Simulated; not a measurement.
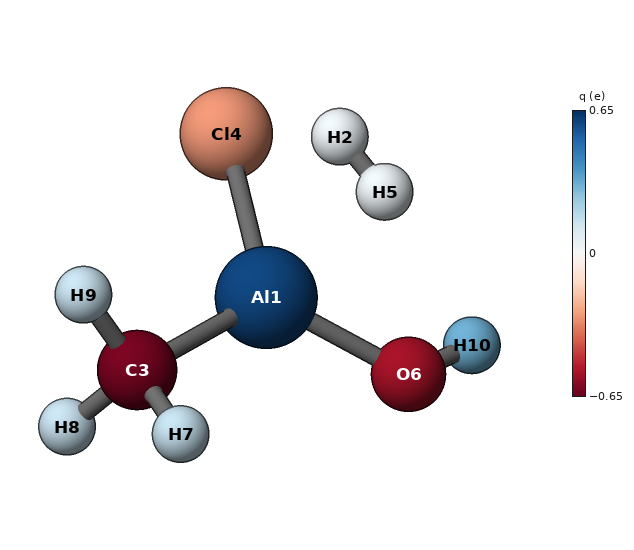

Atoms are coloured by their Mulliken charges. Computed geometry: PBE0-D4/def2-TZVP optimisation. Level of theory: RKS PBE0-D4/def2-TZVP.

### Which atom carries the highest charge (most positive or least negative)?

Al1 (0.59 e).

### And the lowest?

C3 (−0.62 e).

Give the Mulliken charges atom by atom.

```json
{"atom": "Al1", "value (e)": "0.59"}
{"atom": "H2", "value (e)": "0.04"}
{"atom": "C3", "value (e)": "−0.62"}
{"atom": "Cl4", "value (e)": "−0.29"}
{"atom": "H5", "value (e)": "0.04"}
{"atom": "O6", "value (e)": "−0.54"}
{"atom": "H7", "value (e)": "0.15"}
{"atom": "H8", "value (e)": "0.15"}
{"atom": "H9", "value (e)": "0.15"}
{"atom": "H10", "value (e)": "0.32"}
```

Mulliken values depend strongly on the basis set and can even reverse the polarity of a bond.

Run time: the PBE0-D4/def2-TZVP run behind this (10 atoms in its input) took 2.2 min of wall time on 4 threads of Intel Xeon at 2.5 GHz. The host was shared, and the program was a development build.
